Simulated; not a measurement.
**Molecular dynamics, with input and output: C$_{2}$H$_{4}$NSn (part 2 of 2)**

The same run, continued: C$_{2}$H$_{4}$NSn, multiplicity 2, SMILES [CH3][SnH][C]#N; UKS BLYP-d4/def2-SVP. The geometry comes from this level: PBE0-D4/def2-TZVP.

Geometry of the input (Å):
```
C  -0.7250  1.0447  -0.4070
Sn 0.0505  -0.3040  1.0713
C  1.7006  -1.2629  0.1307
N  2.6435  -1.7312  -0.3430
H  0.0448  1.7645  -0.6791
H  -1.5967  1.5640  -0.0122
H  -1.0056  0.4566  -1.2822
H  -1.0201  -1.5887  1.4657
```

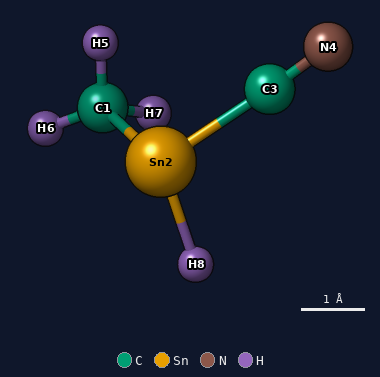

*The geometry at step 19 of the log (ball-and-stick view, seen at an oblique angle; atoms are numbered from 1 in the order of the input).*

Trajectory as extended XYZ, continued
```
8
Properties=species:S:1:pos:R:3:forces:R:3 step=6 time_fs=3.0 energy=-9453.36184 temperature=522.5
C    -0.7366    1.0480   -0.4107   -0.4088   0.9541   0.5553
Sn    0.0532   -0.3045    1.0739   -0.6451  -0.3495   0.7520
C     1.6967   -1.2635    0.1060   -3.2032   1.5454   1.4403
N     2.6438   -1.7278   -0.3313    3.5394  -1.7410  -1.6604
H     0.1327    1.6847   -0.6273   -0.1850   0.3680  -0.3791
H    -1.6676    1.6098   -0.1542    0.5902   0.1088   0.4751
H    -1.0574    0.4674   -1.2504    0.1257  -0.9148  -1.2148
H    -1.1235   -1.5900    1.3954    0.1869   0.0291   0.0315
8
Properties=species:S:1:pos:R:3:forces:R:3 step=8 time_fs=4.0 energy=-9453.34979 temperature=506.3
C    -0.7410    1.0504   -0.4109   -0.5221   0.8188  -0.1146
Sn    0.0541   -0.3047    1.0749   -0.9383  -0.4507   0.7849
C     1.6903   -1.2613    0.1002   -2.2850   1.0919   0.9808
N     2.6488   -1.7291   -0.3297    2.6606  -1.3055  -1.2261
H     0.1626    1.6664   -0.6167   -0.5972   0.2020  -0.4006
H    -1.6850    1.6284   -0.1933    0.8961   0.0009   0.5238
H    -1.0746    0.4532   -1.2640    0.4541  -0.4926  -0.5766
H    -1.1565   -1.5914    1.3728    0.3319   0.1352   0.0283
8
Properties=species:S:1:pos:R:3:forces:R:3 step=9 time_fs=4.5 energy=-9453.33769 temperature=490.7
C    -0.7433    1.0518   -0.4110   -0.5484   0.6848  -0.4864
Sn    0.0544   -0.3048    1.0754   -1.0795  -0.4831   0.7997
C     1.6864   -1.2598    0.0975   -1.6410   0.7749   0.6764
N     2.6520   -1.7301   -0.3292    2.0449  -1.0029  -0.9394
H     0.1757    1.6582   -0.6128   -0.7787   0.1347  -0.4109
H    -1.6907    1.6378   -0.2109    0.9934  -0.0396   0.5480
H    -1.0818    0.4441   -1.2732    0.6137  -0.2479  -0.2172
H    -1.1719   -1.5917    1.3616    0.3955   0.1790   0.0298
8
Properties=species:S:1:pos:R:3:forces:R:3 step=10 time_fs=5.0 energy=-9453.31896 temperature=466.7
C    -0.7458    1.0534   -0.4113   -0.5439   0.5270  -0.8343
Sn    0.0548   -0.3049    1.0759   -1.2143  -0.5032   0.8116
C     1.6821   -1.2581    0.0951   -0.9289   0.4255   0.3496
N     2.6556   -1.7313   -0.3289    1.3650  -0.6702  -0.6324
H     0.1869    1.6502   -0.6099   -0.9284   0.0852  -0.4218
H    -1.6940    1.6471   -0.2273    1.0473  -0.0665   0.5722
H    -1.0874    0.4344   -1.2830    0.7510  -0.0137   0.1217
H    -1.1863   -1.5916    1.3504    0.4521   0.2159   0.0334
8
Properties=species:S:1:pos:R:3:forces:R:3 step=11 time_fs=5.5 energy=-9453.29475 temperature=435.8
C    -0.7484    1.0551   -0.4116   -0.5051   0.3556  -1.1360
Sn    0.0551   -0.3051    1.0765   -1.3402  -0.5115   0.8199
C     1.6777   -1.2564    0.0926   -0.1904   0.0640   0.0197
N     2.6594   -1.7326   -0.3287    0.6606  -0.3269  -0.3235
H     0.1959    1.6424   -0.6080   -1.0386   0.0562  -0.4334
H    -1.6947    1.6562   -0.2423    1.0553  -0.0774   0.5962
H    -1.0913    0.4247   -1.2925    0.8572   0.1944   0.4184
H    -1.1996   -1.5910    1.3393    0.5013   0.2455   0.0388
8
Properties=species:S:1:pos:R:3:forces:R:3 step=12 time_fs=6.0 energy=-9453.26796 temperature=401.6
C    -0.7510    1.0569   -0.4122   -0.4321   0.1766  -1.3797
Sn    0.0555   -0.3052    1.0770   -1.4552  -0.5085   0.8235
C     1.6732   -1.2547    0.0902    0.5368  -0.2909  -0.2967
N     2.6633   -1.7339   -0.3286   -0.0325   0.0096  -0.0280
H     0.2023    1.6348   -0.6071   -1.1043   0.0484  -0.4455
H    -1.6930    1.6652   -0.2559    1.0165  -0.0702   0.6195
H    -1.0932    0.4154   -1.3010    0.9282   0.3674   0.6610
H    -1.2118   -1.5897    1.3283    0.5427   0.2677   0.0458
8
Properties=species:S:1:pos:R:3:forces:R:3 step=14 time_fs=7.0 energy=-9453.22089 temperature=341.5
C    -0.7566    1.0605   -0.4143   -0.1981  -0.1927  -1.6776
Sn    0.0560   -0.3055    1.0782   -1.6441  -0.4729   0.8140
C     1.6646   -1.2514    0.0852    1.8401  -0.9241  -0.8399
N     2.6710   -1.7366   -0.3283   -1.2748   0.6090   0.4782
H     0.2073    1.6199   -0.6087   -1.0915   0.0952  -0.4702
H    -1.6824    1.6826   -0.2785    0.8046   0.0010   0.6621
H    -1.0901    0.3998   -1.3127    0.9626   0.5946   0.9694
H    -1.2321   -1.5853    1.3067    0.6012   0.2898   0.0641
8
Properties=species:S:1:pos:R:3:forces:R:3 step=15 time_fs=7.5 energy=-9453.20657 temperature=323.2
C    -0.7595    1.0623   -0.4159   -0.0495  -0.3768  -1.7310
Sn    0.0562   -0.3057    1.0788   -1.7142  -0.4423   0.7996
C     1.6609   -1.2501    0.0824    2.3744  -1.1821  -1.0509
N     2.6746   -1.7377   -0.3280   -1.7855   0.8538   0.6752
H     0.2059    1.6128   -0.6111   -1.0118   0.1474  -0.4824
H    -1.6740    1.6913   -0.2875    0.6402   0.0630   0.6799
H    -1.0851    0.3940   -1.3153    0.9284   0.6471   1.0347
H    -1.2402   -1.5821    1.2961    0.6181   0.2898   0.0748
8
Properties=species:S:1:pos:R:3:forces:R:3 step=16 time_fs=8.0 energy=-9453.20056 temperature=315.6
C    -0.7623    1.0640   -0.4178    0.1087  -0.5526  -1.7207
Sn    0.0564   -0.3059    1.0795   -1.7659  -0.4045   0.7783
C     1.6576   -1.2489    0.0794    2.8129  -1.3925  -1.2156
N     2.6778   -1.7388   -0.3277   -2.2069   1.0545   0.8303
H     0.2020    1.6060   -0.6147   -0.8852   0.2165  -0.4943
H    -1.6642    1.7001   -0.2948    0.4477   0.1379   0.6943
H    -1.0779    0.3898   -1.3154    0.8621   0.6581   1.0414
H    -1.2467   -1.5782    1.2857    0.6266   0.2826   0.0863
8
Properties=species:S:1:pos:R:3:forces:R:3 step=18 time_fs=9.0 energy=-9453.21235 temperature=330.7
C    -0.7680    1.0670   -0.4225    0.4154  -0.8294  -1.5036
Sn    0.0566   -0.3062    1.0808   -1.8087  -0.3107   0.7129
C     1.6527   -1.2475    0.0728    3.3752  -1.6583  -1.4002
N     2.6832   -1.7403   -0.3265   -2.7589   1.3139   1.0118
H     0.1883    1.5941   -0.6255   -0.5112   0.3932  -0.5153
H    -1.6417    1.7190   -0.3045    0.0305   0.2954   0.7076
H    -1.0575    0.3860   -1.3082    0.6396   0.5492   0.8761
H    -1.2553   -1.5683    1.2655    0.6180   0.2466   0.1107
8
Properties=species:S:1:pos:R:3:forces:R:3 step=19 time_fs=9.5 energy=-9453.22698 temperature=349.4
C    -0.7707    1.0683   -0.4254    0.5457  -0.8946  -1.2934
Sn    0.0567   -0.3064    1.0814   -1.7981  -0.2561   0.6687
C     1.6513   -1.2473    0.0690    3.4927  -1.7109  -1.4202
N     2.6851   -1.7407   -0.3256   -2.8840   1.3705   1.0393
H     0.1793    1.5895   -0.6327   -0.2827   0.4917  -0.5228
H    -1.6301    1.7294   -0.3068   -0.1614   0.3561   0.7031
H    -1.0448    0.3862   -1.3013    0.4873   0.4254   0.7020
H    -1.2574   -1.5624    1.2558    0.6006   0.2180   0.1232
8
Properties=species:S:1:pos:R:3:forces:R:3 step=20 time_fs=10.0 energy=-9453.24425 temperature=371.6
C    -0.7733    1.0694   -0.4285    0.6533  -0.8836  -1.0162
Sn    0.0568   -0.3066    1.0821   -1.7658  -0.1971   0.6167
C     1.6506   -1.2475    0.0649    3.4994  -1.7094  -1.3935
N     2.6866   -1.7409   -0.3246   -2.9073   1.3780   1.0264
H     0.1697    1.5861   -0.6411   -0.0460   0.5879  -0.5261
H    -1.6189    1.7406   -0.3074   -0.3197   0.3876   0.6885
H    -1.0310    0.3873   -1.2927    0.3118   0.2542   0.4683
H    -1.2580   -1.5561    1.2464    0.5743   0.1823   0.1359
8
Properties=species:S:1:pos:R:3:forces:R:3 step=21 time_fs=10.5 energy=-9453.26150 temperature=393.8
C    -0.7758    1.0703   -0.4319    0.7384  -0.7792  -0.6792
Sn    0.0568   -0.3069    1.0828   -1.7120  -0.1341   0.5573
C     1.6506   -1.2479    0.0606    3.3956  -1.6543  -1.3216
N     2.6876   -1.7408   -0.3234   -2.8284   1.3367   0.9746
H     0.1600    1.5840   -0.6509    0.1797   0.6732  -0.5229
H    -1.6084    1.7528   -0.3064   -0.4313   0.3785   0.6618
H    -1.0165    0.3891   -1.2831    0.1189   0.0394   0.1815
H    -1.2573   -1.5493    1.2373    0.5390   0.1398   0.1484
8
Properties=species:S:1:pos:R:3:forces:R:3 step=22 time_fs=11.0 energy=-9453.27649 temperature=413.1
C    -0.7781    1.0711   -0.4353    0.8068  -0.5743  -0.2987
Sn    0.0567   -0.3071    1.0835   -1.6374  -0.0674   0.4912
C     1.6512   -1.2487    0.0560    3.1820  -1.5463  -1.2068
N     2.6881   -1.7405   -0.3220   -2.6477   1.2469   0.8859
H     0.1507    1.5836   -0.6619    0.3736   0.7379  -0.5102
H    -1.5990    1.7659   -0.3038   -0.4891   0.3216   0.6215
H    -1.0016    0.3910   -1.2730   -0.0831  -0.2089  -0.1435
H    -1.2553   -1.5421    1.2285    0.4948   0.0905   0.1607
8
Properties=species:S:1:pos:R:3:forces:R:3 step=24 time_fs=12.0 energy=-9453.29542 temperature=438.0
C    -0.7823    1.0723   -0.4424    0.9306   0.0834   0.4677
Sn    0.0566   -0.3075    1.0850   -1.4317   0.0753   0.3425
C     1.6544   -1.2513    0.0461    2.4362  -1.1779  -0.8601
N     2.6877   -1.7393   -0.3188   -1.9871   0.9265   0.6067
H     0.1351    1.5881   -0.6874    0.5935   0.7698  -0.4445
H    -1.5837    1.7941   -0.2942   -0.4535   0.0667   0.4987
H    -0.9730    0.3926   -1.2546   -0.4685  -0.7169  -0.7949
H    -1.2478   -1.5273    1.2122    0.3805  -0.0269   0.1839
8
Properties=species:S:1:pos:R:3:forces:R:3 step=25 time_fs=12.5 energy=-9453.30019 temperature=444.4
C    -0.7841    1.0729   -0.4458    1.0032   0.4645   0.7678
Sn    0.0564   -0.3077    1.0857   -1.3049   0.1506   0.2622
C     1.6568   -1.2529    0.0409    1.9144  -0.9234  -0.6362
N     2.6870   -1.7385   -0.3170   -1.5153   0.7002   0.4226
H     0.1294    1.5932   -0.7019    0.5993   0.7262  -0.3877
H    -1.5777    1.8086   -0.2876   -0.3812  -0.1136   0.4194
H    -0.9601    0.3912   -1.2478   -0.6271  -0.9107  -1.0426
H    -1.2426   -1.5200    1.2047    0.3116  -0.0938   0.1944
8
Properties=species:S:1:pos:R:3:forces:R:3 step=26 time_fs=13.0 energy=-9453.30340 temperature=448.8
C    -0.7857    1.0736   -0.4490    1.0887   0.8140   0.9547
Sn    0.0563   -0.3079    1.0865   -1.1660   0.2279   0.1799
C     1.6595   -1.2547    0.0356    1.3060  -0.6286  -0.3860
N     2.6861   -1.7375   -0.3152   -0.9598   0.4353   0.2148
H     0.1251    1.6000   -0.7172    0.5370   0.6426  -0.3151
H    -1.5726    1.8229   -0.2799   -0.2921  -0.3097   0.3326
H    -0.9488    0.3875   -1.2436   -0.7502  -1.0166  -1.1849
H    -1.2367   -1.5128    1.1977    0.2363  -0.1649   0.2040
8
Properties=species:S:1:pos:R:3:forces:R:3 step=28 time_fs=14.0 energy=-9453.30487 temperature=450.8
C    -0.7882    1.0756   -0.4550    1.2928   1.2516   0.9074
Sn    0.0559   -0.3083    1.0880   -0.8665   0.3849   0.0144
C     1.6657   -1.2587    0.0247   -0.1015   0.0476   0.1614
N     2.6837   -1.7354   -0.3115    0.3395  -0.1794  -0.2445
H     0.1200    1.6178   -0.7501    0.2617   0.3820  -0.1341
H    -1.5643    1.8488   -0.2624   -0.1185  -0.6875   0.1542
H    -0.9316    0.3730   -1.2437   -0.8803  -0.8852  -1.0784
H    -1.2234   -1.4998    1.1851    0.0729  -0.3139   0.2196
8
Properties=species:S:1:pos:R:3:forces:R:3 step=29 time_fs=14.5 energy=-9453.29921 temperature=443.5
C    -0.7891    1.0769   -0.4577    1.4033   1.3047   0.6941
Sn    0.0557   -0.3085    1.0887   -0.7145   0.4621  -0.0665
C     1.6688   -1.2607    0.0192   -0.8500   0.4044   0.4385
N     2.6826   -1.7344   -0.3096    1.0358  -0.5066  -0.4781
H     0.1186    1.6283   -0.7671    0.0857   0.2252  -0.0348
H    -1.5607    1.8594   -0.2530   -0.0543  -0.8435   0.0712
H    -0.9261    0.3623   -1.2477   -0.8953  -0.6585  -0.8497
H    -1.2163   -1.4944    1.1795   -0.0107  -0.3878   0.2253
8
Properties=species:S:1:pos:R:3:forces:R:3 step=30 time_fs=15.0 energy=-9453.28604 temperature=426.7
C    -0.7897    1.0785   -0.4602    1.5125   1.2584   0.4013
Sn    0.0555   -0.3087    1.0895   -0.5669   0.5363  -0.1448
C     1.6717   -1.2626    0.0139   -1.5834   0.7524   0.7018
N     2.6816   -1.7334   -0.3079    1.7203  -0.8267  -0.6998
H     0.1174    1.6394   -0.7841   -0.0909   0.0655   0.0637
H    -1.5572    1.8681   -0.2435   -0.0130  -0.9661  -0.0029
H    -0.9228    0.3501   -1.2538   -0.8866  -0.3617  -0.5489
H    -1.2093   -1.4899    1.1745   -0.0920  -0.4582   0.2296
```

Timing: the run behind this (8 atoms in its input) took 30 s of wall time on 4 threads of Intel Xeon at 2.8 GHz. Launch command: `dft run in.yaml --threads 4 --pin off --events-out ev --progress --plain --max-ram 10444MiB`. The host was shared with other jobs. The program was a development build.
